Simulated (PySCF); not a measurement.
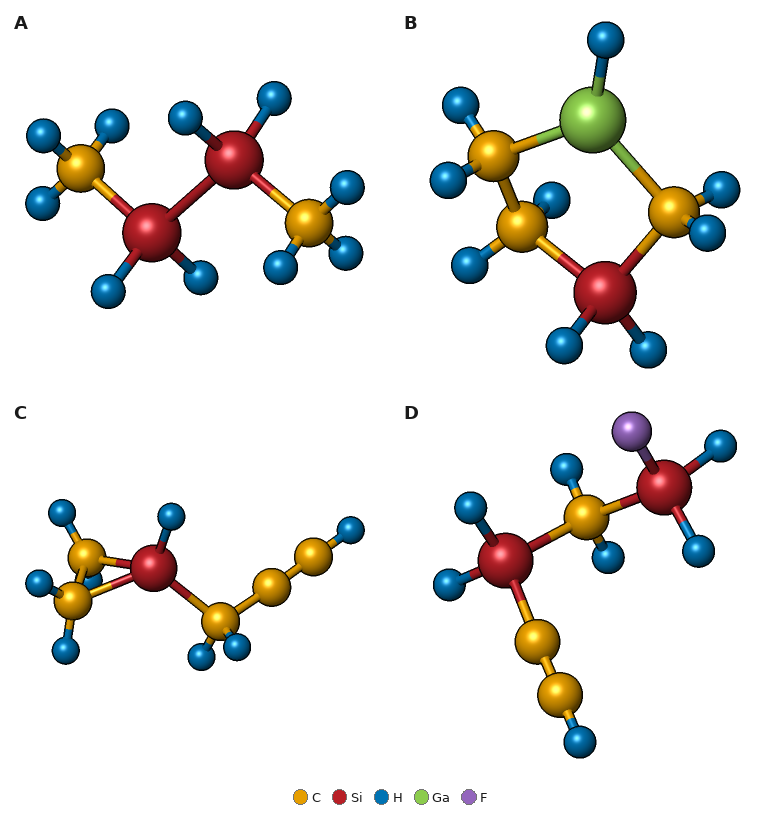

Simulated data, not a measurement (program: PySCF).

```xyz
14
charge 0, multiplicity 1
C    -2.3440    0.4490    0.4507
Si   -0.7854   -0.4193   -0.1623
Si    1.1619    0.7785    0.3681
C     2.7058   -0.0496   -0.3310
H    -2.4303    1.4509    0.0031
H    -2.3244    0.5632    1.5451
H    -3.2425   -0.1265    0.1804
H    -0.6913   -1.7915    0.4362
H    -0.8513   -0.5965   -1.6507
H     1.2745    0.8952    1.8596
H     1.0407    2.1729   -0.1716
H     2.8207   -1.0677    0.0707
H     2.6469   -0.1182   -1.4280
H     3.6075    0.5251   -0.0715
```

Question: Which panel shows the molecule in this file?

Answer: A. The file holds C2H10Si2, `C[SiH2][SiH2]C`.

Time and hardware: 4 timed runs behind this (inputs of 13 to 14 atoms) needed 38 s to 1.9 min of wall time each, on one thread of Arm Neoverse V1 or Arm Neoverse V2. The hosts were shared, so the times are rough.
